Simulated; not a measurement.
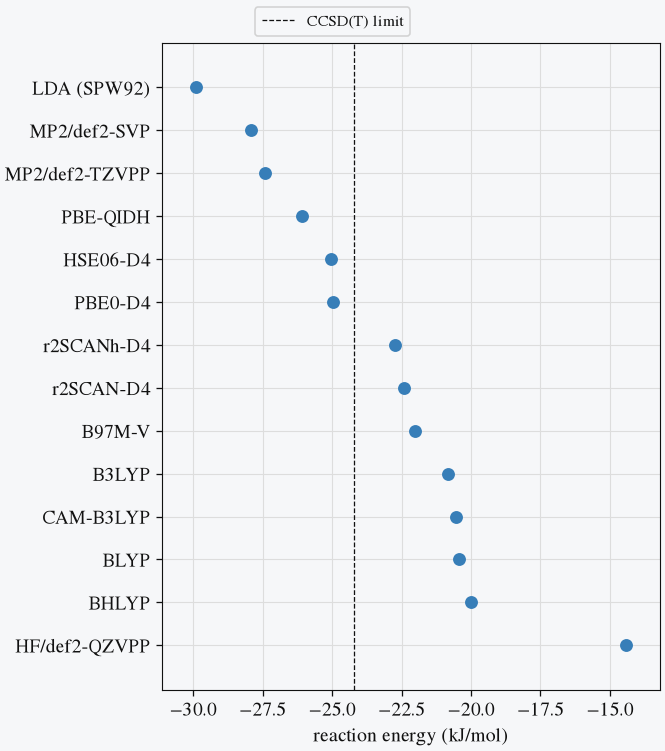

Electronic reaction energy of CH₆O₄Si (CO[Si](O)(O)O) + CH₆GaN ([CH3][GaH][NH2]) → C₂H₈GaN (C[NH][GaH][CH3]) + SiH₄O₄ (O[Si](O)(O)O) (SMILES in brackets) at several levels (functionals in def2-TZVPP unless a basis is named), isolated molecules at PBE0-D4 triple-zeta geometries, minima by their frequencies, no zero-point or thermal terms. The line is frozen-core CCSD(T) at the basis limit (MP2 extrapolated from triple and quadruple zeta, plus CCSD(T) less MP2 in a smaller set). PBE-QIDH holds a correlation term that converges slowly with the basis, so part of the distance to the limit is basis error. No dispersion term is added to PBE-QIDH, B3LYP, CAM-B3LYP, BLYP and BHLYP. The distance of MP2/def2-SVP and MP2/def2-TZVPP to the limit includes basis error.

Q: What do zero-point energy and temperature add?

A: Zero-point change 1.5 kJ/mol; at 298.15 K and 1 bar the CCSD(T) limit plus thermal terms gives an enthalpy of reaction of −24.1 and a free energy of −18.4 kJ/mol (harmonic PBE0-D4 modes, ideal gas).

Q: What range do the values span, the line included?

A: From −29.9 kJ/mol (LDA (SPW92)) to −14.4 kJ/mol (HF/def2-QZVPP).

Caveats: no scalar relativity up to krypton; outer-core shells are correlated without core-valence functions, which makes the correlated values less sure; one conformer of each flexible molecule.
